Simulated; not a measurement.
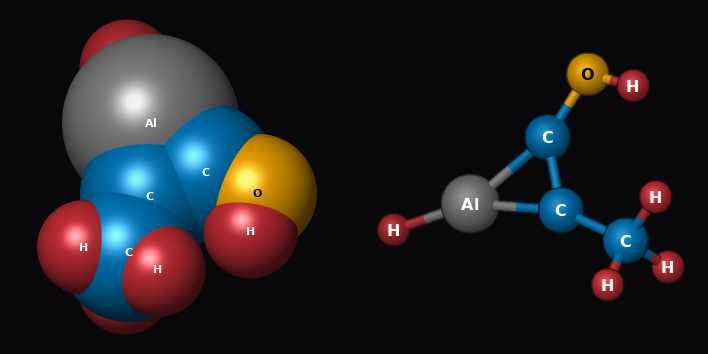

Source: calculation with the program.

Both panels show the same species.

Description:

It has 10 atoms: 3 carbon, 5 hydrogen, 1 aluminium and 1 oxygen (C₃H₅AlO). As SMILES it reads `C[C]1=[C](O)[AlH]1`. Among its groups: alkene. This geometry has C1 symmetry. Coordination, clear cases only: 1 C tetrahedral; 2 C T-shaped; 1 O bent.

The run behind this (10 atoms in its input) took 20 s on 2 threads of Arm Neoverse V1. The host was shared, so the time is rough. The program was a development build.
